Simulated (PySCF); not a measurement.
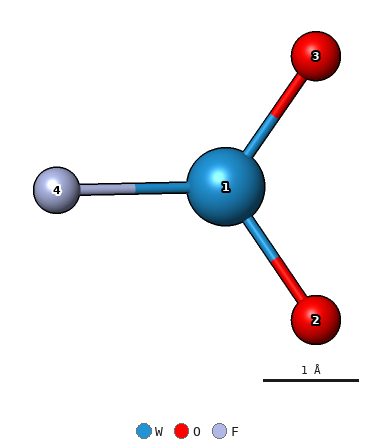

**Figure 1.** The input geometry (ball-and-stick view, seen at a tilt; atoms are numbered from 1 in the order of the input). Sticks mark near contacts. Bond lengths as drawn: F–W 1.87 Å and O–W 1.70 Å.

Run report: WO₂F, frequency calculation

System: WO₂F, multiplicity 2.
Method: UKS-based PBE0, W def2-TZVP with ECP60, O def2-TZVP, F def2-TZVP; non-relativistic Hamiltonian with a scalar-relativistic core potential; density fitting (PySCF 2.14.0).

Input file:
```python
from pyscf import gto, scf, dft
mol = gto.M(atom='''
W     -0.025085     0.000000    -0.075469
O     -0.936255     1.391733     0.268849
O     -0.936255    -1.391733     0.268849
F      1.815209    -0.000000     0.237177''',
    basis={'W': 'def2-TZVP', 'O': 'def2-TZVP', 'F': 'def2-TZVP'},
    ecp={'W': 'def2-TZVP'},
    charge=0, spin=1)
mf = dft.UKS(mol, xc='PBE0')
mf.grids.atom_grid = (75, 302)
aux = {'W': 'def2-universal-JKFIT', 'O': 'def2-universal-JKFIT', 'F': 'def2-universal-JKFIT'}
mf = mf.density_fit(auxbasis=aux)
mf.conv_tol = 1e-09
mf.diis_space = 10
mf.max_cycle = 60
mf.verbose = 4
mf.kernel()
```

The script is an equivalent of the set-up of the self-consistent field. The run itself was carried out by a driver, which started from the orbitals of the step before it where there was one and computed the further properties.

Command:
```bash
OMP_NUM_THREADS=4 python axn.py task.json out
```

Log:
```
init E= -317.354261278463
  alpha nocc = 20  HOMO = -0.294283705283345  LUMO = -0.0991424855015879
  beta  nocc = 19  HOMO = -0.351467274032018  LUMO = -0.147036183905197
  HOMO = -0.294283705283  LUMO = -0.147036183905  gap/eV = 4.00681
cycle= 1 E= -317.354261278283  delta_E= 1.8e-10  |g|= 2.65e-05  |ddm|= 1.85e-05
  alpha nocc = 20  HOMO = -0.294279357985751  LUMO = -0.0991390501679916
  beta  nocc = 19  HOMO = -0.351468771718036  LUMO = -0.147031613485947
  HOMO = -0.294279357986  LUMO = -0.147031613486  gap/eV = 4.00682
cycle= 2 E= -317.354261277257  delta_E= 1.03e-09  |g|= 6.08e-05  |ddm|= 4.23e-05
  alpha nocc = 20  HOMO = -0.294282648064112  LUMO = -0.099141942543536
  beta  nocc = 19  HOMO = -0.351466536425889  LUMO = -0.147035180053347
  HOMO = -0.294282648064  LUMO = -0.147035180053  gap/eV = 4.00681
cycle= 3 E= -317.354261278469  delta_E= -1.21e-09  |g|= 1.15e-05  |ddm|= 3.22e-05
  alpha nocc = 20  HOMO = -0.29428242041751  LUMO = -0.0991415761985976
  beta  nocc = 19  HOMO = -0.351467394997901  LUMO = -0.147034889358867
  HOMO = -0.294282420418  LUMO = -0.147034889359  gap/eV = 4.00681
cycle= 4 E= -317.354261278511  delta_E= -4.26e-11  |g|= 2.06e-07  |ddm|= 5.23e-06
  alpha nocc = 20  HOMO = -0.294282423572675  LUMO = -0.0991415877675621
  beta  nocc = 19  HOMO = -0.351467378074837  LUMO = -0.147034906887558
  HOMO = -0.294282423573  LUMO = -0.147034906888  gap/eV = 4.00681
Extra cycle  E= -317.354261278516  delta_E= -4.32e-12  |g|= 1.9e-07  |ddm|= 3.41e-07
converged SCF energy = -317.354261278516  <S^2> = 0.7590461  2S+1 = 2.0090257
```

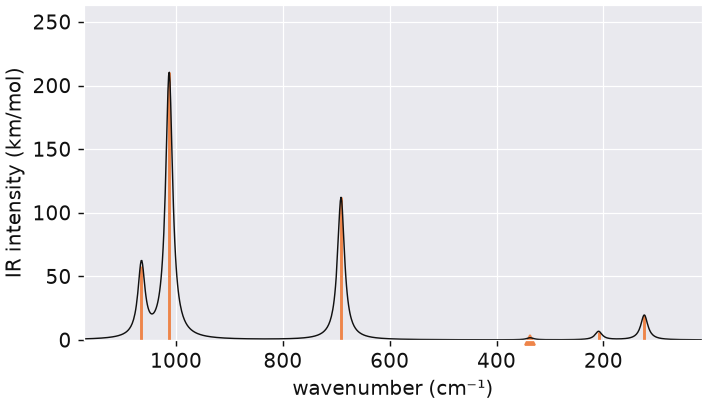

**Figure 2.** Harmonic infrared spectrum, unscaled: sticks (degenerate modes added up, dark ones marked on the axis) with a Lorentzian envelope of 16 cm⁻¹ full width, scaled to the tallest stick. 6 modes from 123 to 1065 cm⁻¹, none imaginary. The strongest line is at 1013 cm⁻¹ (210 km/mol). All modes, in cm⁻¹ (km/mol): 123 (19.7), 209 (6.7), 337 (1.6), 691 (113), 1013 (210), 1065 (58).

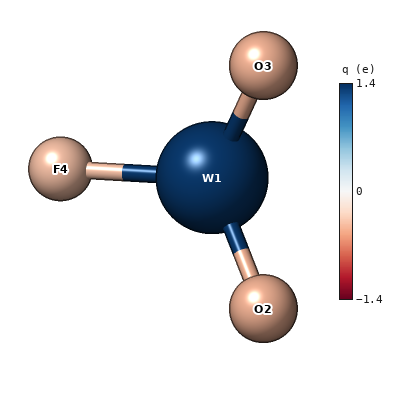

**Figure 3.** Mulliken charges, as the colour of each atom (ball-and-stick view, seen at a tilt; atoms are numbered from 1 in the order of the input). By element: W +1.34, O −0.47 and F −0.40 e.

Summary:

- outcome: converged
- total energy: −317.354261 hartree
- ⟨S²⟩: 0.759
- zero-point energy: 0.007833 hartree
- dipole moment: 2.27 D
- wavenumbers, lowest and highest: 123 and 1065 cm⁻¹
- hardware: 4 threads of Arm Neoverse V1, 24 GiB of memory available, shared host
- wall time: 77 s (CPU time 4.3 min)
- peak memory: 1.4 GiB
